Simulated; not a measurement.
SiH5O2Cl: several calculations on one system

**1. Relaxation**

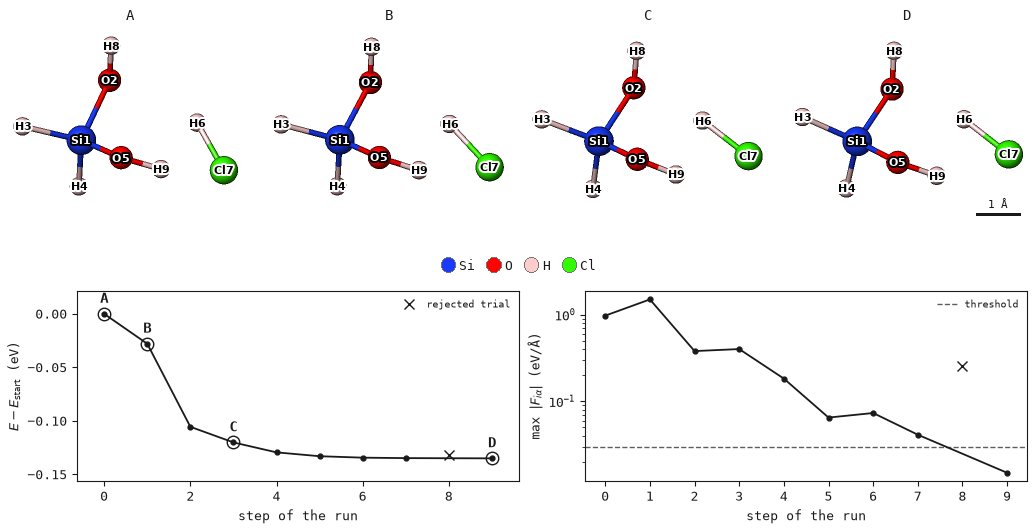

Frames of a relaxation of SiH5O2Cl, marked on the history of the run. Style: ball-and-stick. Shown at a tilt.

The run was meant to prepare an end point of a later path (reaction) calculation, from a guessed geometry; whether the relaxed structure still is that end point isn't judged here.

Theory: UKS PBE0/def2-SVP.

Input
```yaml
crystal:
  periodic: [false, false, false]
  atoms:
    - { symbol: Si, position_ang: [-0.614058, -0.665489, -0.358396] }
    - { symbol: O, position_ang: [0.381315, -0.896917, 1.036992] }
    - { symbol: H, position_ang: [-0.967884, -1.974099, -0.968968] }
    - { symbol: H, position_ang: [-1.802012, 0.041082, 0.182875] }
    - { symbol: O, position_ang: [0.177633, 0.148699, -1.558893] }
    - { symbol: H, position_ang: [0.7111, 1.30781, 1.416597] }
    - { symbol: Cl, position_ang: [0.48169, 2.40481, 0.73402] }
    - { symbol: H, position_ang: [1.173406, -1.409547, 0.846638] }
    - { symbol: H, position_ang: [0.45871, 1.043652, -1.330766] }
magnetization:
  spin_polarized: true
basis:
  gaussian: { orbitals: def2-SVP }
hamiltonian:
  xc: pbe0
relax:
  f_tol: 0.03
  max_steps: 50
```

Command:
```bash
dft run input.yaml --threads 2 --pin off --max-ram 3072MiB --backend cpu --events-out ev --progress --plain --runs-dir out
```

> Describe the path.

The largest move after the best rigid fit is that of Cl7, 0.41 Å. By element the largest moves are Cl 0.41 Å, H 0.32 Å, O 0.24 Å, Si 0.04 Å. Some distances before and after: Si1–O2 1.730 → 1.692 Å. Among the angles between lasting bonds that change: Si1–O2–H8 112.7° → 115.9°. The energy falls by 0.135 eV in 8 accepted moves (9 points after the start). Largest force component: 0.97 eV/Å at the start, 0.015 eV/Å at the end. The line search rejected the trial step at point 8 of the run, counted from 0. From step 0 to 1: Cl7 moves most (0.20 Å), energy −0.028 eV. From step 1 to 3: Cl7 moves most (0.25 Å), energy −0.092 eV. From step 3 to 9: Cl7 moves most (0.14 Å), energy −0.015 eV.

Limits of the set-up: the start holds two separate molecules, 2.3 Å apart at their closest, whose relative position is a soft coordinate and is computed without a dispersion correction.

**2. Relaxation**

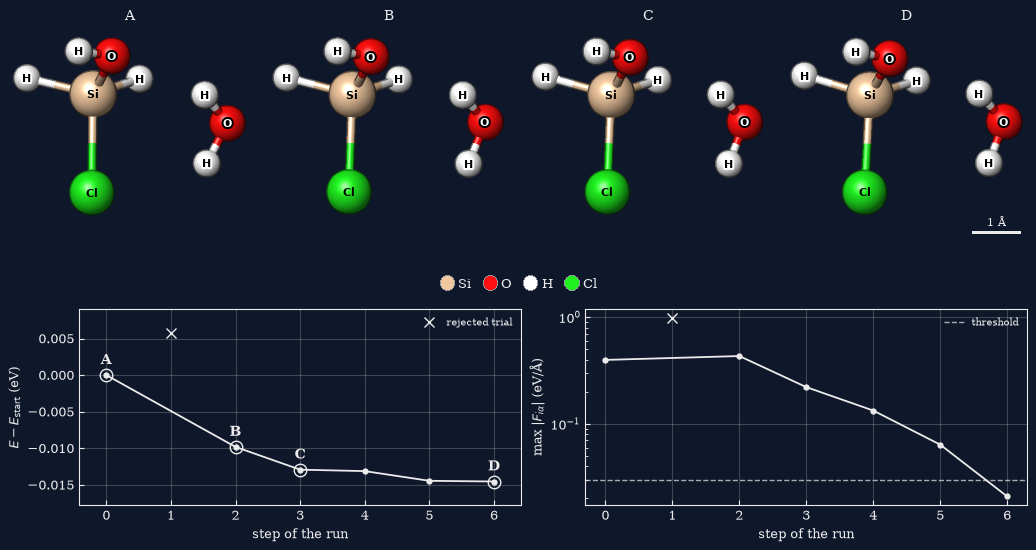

Frames of a relaxation of SiH5O2Cl, marked on the history of the run. Style: ball-and-stick. Shown from a free direction.

The run was meant to prepare an end point of a later path (reaction) calculation, from a guessed geometry; whether the relaxed structure still is that end point isn't judged here.

These are results of UKS PBE0/def2-SVP, not measurements. Set-up: collinear spin; force threshold 0.03 eV/Å; at most 50 steps.

**What happens along the run?**

After 5 accepted moves (6 points after the start) the energy has fallen by 0.015 eV. The largest force component goes from 0.4 to 0.021 eV/Å. The line search rejected the trial step at point 1 of the run, counted from 0. An H atom moves most after the best rigid fit: 0.14 Å. Largest moves by element: H 0.14 Å, Cl 0.10 Å, O 0.06 Å, Si 0.03 Å. Some distances before and after: Cl–Si 2.112 → 2.076 Å, O–Si 1.662 → 1.667 Å. From step 0 to 2: an H atom moves most (0.07 Å), energy −0.010 eV. From step 2 to 3: an H atom moves most (0.04 Å), energy −0.003 eV. From step 3 to 6: the Cl atom moves most (0.04 Å), energy −0.002 eV.

**3. Path**

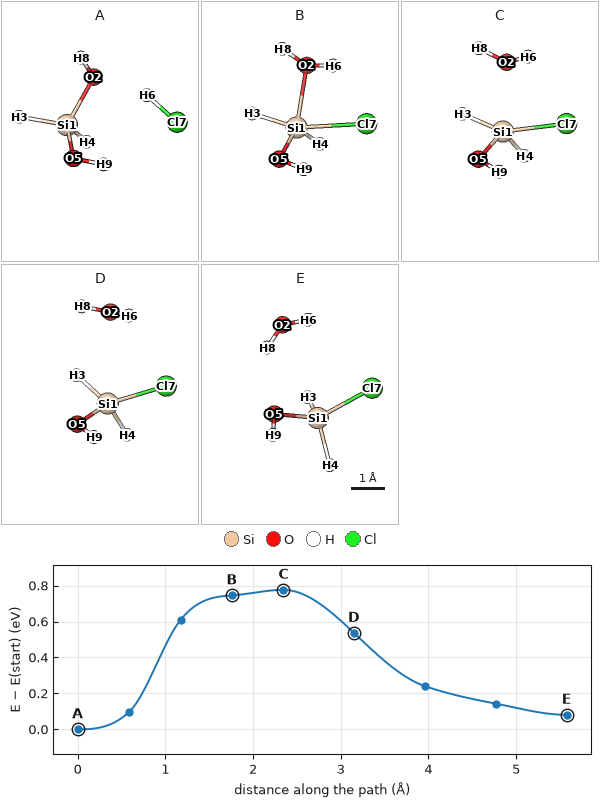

A nudged-elastic-band calculation for SiH5O2Cl. Images are numbered from 0 (start) to 8 (end). Frames A to E are images 0, 3, 4, 5, 8. Style: ball-and-stick. Shown at a tilt.

Level of theory: UKS PBE0/def2-SVP. Settings: 7 movable images; climbing image; force threshold 0.05 eV/Å; iteration limit 60; starting path through a guess of the saddle point.

> What happens along the path, and what is the barrier?

The energy climbs by 0.78 eV to image 4 and then falls by 0.70 eV, so the end point sits at +0.08 eV. Breaking: H6–Cl7 (1.32 → 2.35 at the top → 2.85 Å), Si1–O2 (1.69 → 2.14 at the top → 3.06 Å). Forming: O2–H6 (1.79 → 0.97 at the top → 0.96 Å), Si1–Cl7 (3.58 → 2.23 at the top → 2.08 Å). The band converged in 22 iterations. The largest component of the band force went from 13 to 0.044 eV/Å. The climbing image converged on the top of the path. Its vibrational analysis gives 2 imaginary modes over 30i cm⁻¹, so it isn't confirmed as a transition state.

Cost: 2.4 min on 2 threads of AMD EPYC 9R45 96-Core Processor (Zen 5), with other jobs on the host, peak memory 0.27 GiB.
